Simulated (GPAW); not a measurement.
# Charge redistribution in BaZn

BaZn in the cubic space group Pm3̄m, with a = 4.123 Å. The map shows the electron density less that of free, spherical, neutral atoms set at the same places, in a plane through a Ba atom and its nearest Zn neighbour. It comes from a density by PBE in GPAW (a 450 eV cutoff and 6 × 6 × 6 k-points). The cell and the atoms were relaxed with PBE first. Green marks more electrons than in the free atoms, pink fewer; grey discs hide the 0.65 Å about each nucleus in or near the plane.

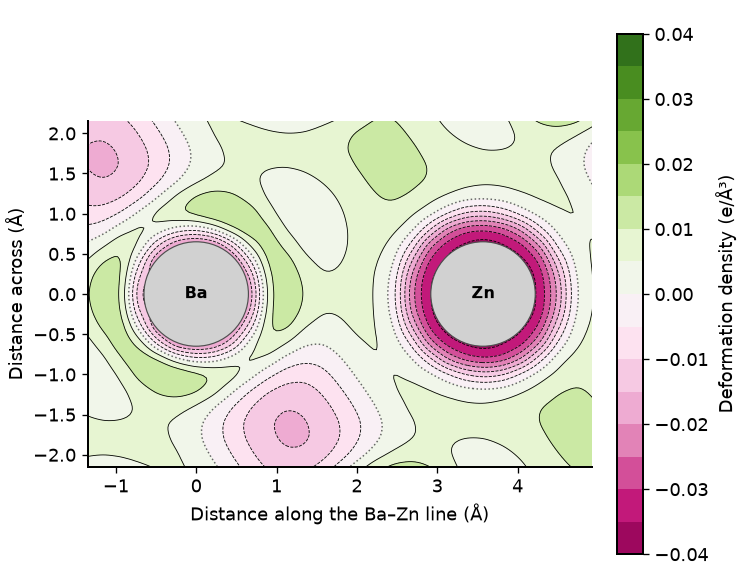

Ba and Zn are 3.57 Å apart. Along the line between them the deformation density peaks 1.04 Å from Ba, at 0.017 e/Å³; halfway it is 0.006 e/Å³. There is no strong ridge between the nuclei, as is usual for metals, whose bonding electrons are spread over the whole crystal. Summed over the region nearest to each atom, the charges are Zn −0.02 e and Ba +0.02 e (positive: electrons lost). The structure is taken as given: this run doesn't tell whether it is the form that the compound takes at room conditions.

Unless a measurement is named, the values are calculated.

Cost of the run (GPAW, SCF and density, PBE, BaZn, 2 atoms, k-mesh 6×6×6, cutoff 450 eV): 10 s of wall time on 4 MPI ranks of Arm Neoverse N1, shared host.
